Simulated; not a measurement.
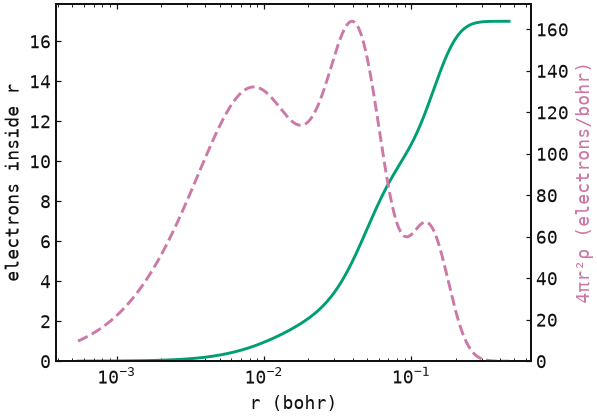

The uranium ion U⁷⁵⁺; electrons: [Ne] 3s2 3p5 (high spin). The calculation used the in-house radial solver at this level: scalar-relativistic Kohn-Sham, r2SCAN, spin-polarised, spherical densities, finite nucleus.

The plot shows the number of electrons inside radius r (solid) and the radial density 4πr²ρ (dashed).

Question: Read the plot.

Answer: The count levels off at 17 electrons. Half of them lie within 0.0658 bohr, 90 % within 0.174 bohr and 99 % within 0.253 bohr. The radial density has minima at 0.0178 and 0.0930 bohr, where the count stands at 1.9 and 10.4; these part the shells that the density resolves.

Cost: the run behind this took 0.13 s of wall time on one thread (processor not recorded).
